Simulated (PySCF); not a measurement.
Geometry relaxation of H2

System: H2.
Method: RKS PBE0-D4/def2-TZVP, density fitting (PySCF 2.14.0).

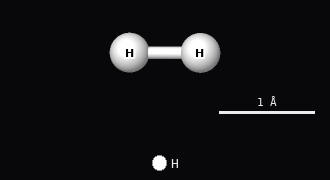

**Figure 1.** The structure as given in the input (ball-and-stick view, seen on its broad side). Bond lengths as drawn: H–H 0.75 Å.

### Input
```python
import json, numpy as np
from pyscf import gto, scf, dft, mp, cc
EV, BOHR = 27.211386245988, 0.529177210903
mol = gto.M(atom="""
H 0.253348 2.508683 0.077954
H -0.286428 2.996422 -0.090912
""", basis="def2-tzvp", charge=0, spin=0, max_memory=8670, verbose=0)
def mean_field(mol, dm=None):
    mf = dft.RKS(mol, xc="pbe0").density_fit()
    mf.conv_tol = 1e-9; mf.grids.level = 4
    mf.kernel(dm0=dm)
    if not mf.converged: mf = mf.newton().run(mf.mo_coeff, mf.mo_occ)
    assert mf.converged
    return mf
def d4(mol):
    from pyscf.dispersion.dftd4 import DFTD4Dispersion
    real = gto.M(atom=[(mol.atom_pure_symbol(i), mol.atom_coord(i)) for i in range(2)], unit='B', charge=mol.charge, spin=None, basis='def2-svp', verbose=0)
    r = DFTD4Dispersion(real, xc="pbe0", atm=True).get_dispersion(grad=True); return r["energy"], r["gradient"]
def energy_and_gradient(mol, dm=None):
    mf = mean_field(mol, dm); e, g = d4(mol)
    return mf, (mf.e_tot + e) * EV, (mf.nuc_grad_method().kernel()[:2] + g) * EV / BOHR
out = {}
# rational-function steps on a BFGS-updated Hessian; the first Hessian (eV/A^2) comes from GFN2-xTB
H = np.load("h0.npy"); x = mol.atom_coords(unit="A").ravel(); dm = old = None; trust = 0.2; steps = []
for it in range(90):
    mol.set_geom_(x.reshape(-1, 3), unit="A"); mf, e, g = energy_and_gradient(mol, dm); g = g.ravel(); dm = mf.make_rdm1()
    print(f"relax step {it + 1}: E = {e:.6f} eV, largest force component {abs(g).max():.4f} eV/A", flush=True); steps.append([e, x.reshape(-1, 3).tolist(), (-g).reshape(-1, 3).tolist()])
    if abs(g).max() < 0.008: out['converged'] = True; break
    if old is not None:
        s, z = x - old[0], g - old[1]
        if s @ z > 1e-8: H = H + np.outer(z, z) / (s @ z) - np.outer(H @ s, H @ s) / (s @ H @ s)
        trust = max(0.03, trust / 2) if e > old[2] + 1e-4 else min(0.35, trust * 1.3)
    w, V = np.linalg.eigh(H); w = np.maximum(abs(w), 0.08); f = V.T @ g; M = np.diag(np.append(w, 0.0)); M[-1, :-1] = M[:-1, -1] = f
    dx = V @ (-f / (w - np.linalg.eigvalsh(M)[0])); big = np.linalg.norm(dx.reshape(-1, 3), axis=1).max(); dx *= min(1, trust / big)
    old = (x, g, e); x = x + dx
out.update(energy=e, forces=steps[-1][2], positions=steps[-1][1], steps=steps)
out['s2'] = mf.spin_square()[0]; out['nelec'] = mol.nelec
print(f"Total energy {out['energy']:.6f} eV, <S^2> {out['s2']:.4f}")
json.dump(out, open("out.json", "w"), default=float)
```

Machine: 4 threads of Arm Neoverse V2, 23 GiB of memory available, shared host.

Launched with:
```bash
OMP_NUM_THREADS=4 python run.py
```

### Output
```
relax step 1: E = -31.790788 eV, largest force component 0.0208 eV/A
relax step 2: E = -31.790799 eV, largest force component 0.0026 eV/A
Total energy -31.790799 eV, <S^2> 0.0000
```

### Trajectory as extended XYZ (Å, eV, eV/Å), 2 frames, from step=1 to step=2
```
2
Properties=species:S:1:pos:R:3:forces:R:3 step=1 energy=-31.79079
H     0.2533    2.5087    0.0780   -0.0208   0.0188  -0.0065
H    -0.2864    2.9964   -0.0909    0.0208  -0.0188   0.0065
2
Properties=species:S:1:pos:R:3:forces:R:3 step=2 energy=-31.79080
H     0.2530    2.5090    0.0779    0.0026  -0.0024   0.0008
H    -0.2861    2.9961   -0.0908   -0.0026   0.0024  -0.0008
```

### Results in brief

- outcome: converged
- total energy: −31.7908 eV
- largest force (length of the vector) at the end: 0.004 eV/Å
- wall time: 0.9 s (CPU time 1.1 s)
- peak memory: 0.17 GiB
